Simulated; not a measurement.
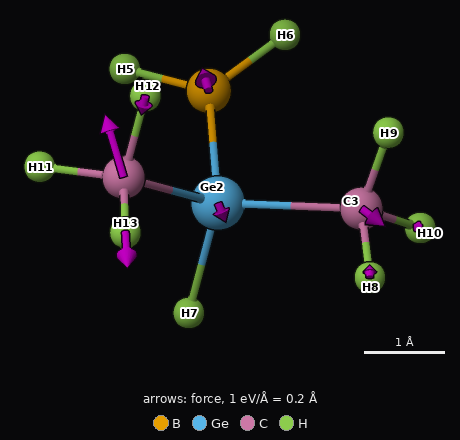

Starting geometry of C2H9BGe (coarse preliminary run) with the computed forces as purple arrows. Style: ball-and-stick. Shown from a free direction.

The start comes from a force field.

Computed with an electronic-structure code, RKS PBE-D4/def2-SVP.

The input:
```yaml
crystal:
  periodic: [false, false, false]
  atoms:
    - {symbol: B, position_ang: [-0.708100, 1.593100, -0.911200]}
    - {symbol: Ge, position_ang: [0.363600, 0.048500, -0.386200]}
    - {symbol: C, position_ang: [0.955600, 0.289700, 1.427700]}
    - {symbol: C, position_ang: [-0.630100, -1.556000, -0.500500]}
    - {symbol: H, position_ang: [-1.234100, 1.675300, -2.018900]}
    - {symbol: H, position_ang: [-0.940200, 2.533300, -0.157800]}
    - {symbol: H, position_ang: [1.612600, -0.065800, -1.331400]}
    - {symbol: H, position_ang: [1.643000, -0.568300, 1.731100]}
    - {symbol: H, position_ang: [0.118900, 0.389300, 2.162400]}
    - {symbol: H, position_ang: [1.601300, 1.213200, 1.530900]}
    - {symbol: H, position_ang: [-1.071200, -1.702000, -1.517300]}
    - {symbol: H, position_ang: [-1.555600, -1.472500, 0.201900]}
    - {symbol: H, position_ang: [-0.135500, -2.412400, -0.215900]}
basis:
  gaussian: {orbitals: def2-SVP}
hamiltonian: {xc: pbe, dispersion: d4}
relax: {f_tol: 0.03, max_steps: 200}
```

Run as
```bash
dft run in.yaml --threads 4 --pin off --events-out ev --progress --plain --max-ram 10444MiB
```

**What follows when this structure is relaxed?**

It isn't relaxed: the largest force vector, on C4, is 4.27 eV/Å. The final displacements have little in common with the starting forces (cosine between the two patterns 0.17). The largest move after the best rigid fit is that of H6, 0.64 Å. By element the largest moves are H 0.64 Å, B 0.17 Å, C 0.11 Å, Ge 0.10 Å. Some distances before and after: B1–Ge2 1.952 → 2.062 Å, Ge2–C4 1.891 → 1.978 Å, C4–H13 1.029 → 1.108 Å, C4–H12 1.165 → 1.108 Å. Bond angles that change, for instance: B1–Ge2–H7 109.4° → 103.8°, Ge2–C4–H13 115.9° → 110.4°, B1–Ge2–C3 108.9° → 114.3°. Among other motions, groups turn about B1–Ge2 by about 30°. The energy falls by 10.2 kcal/mol in 12 accepted moves (15 points after the start). Largest force component: 4 eV/Å at the start, 0.017 eV/Å at the end. The line search rejected the trial steps at points 2, 9, 11 of the run, counted from 0. The forces were under the threshold at step 8 (counted from 0), but the run went on from there.

Time and hardware: the run behind this (13 atoms in its input) needed 17 s on 4 threads of Arm Neoverse V2. The host was shared, and the program was a development build.
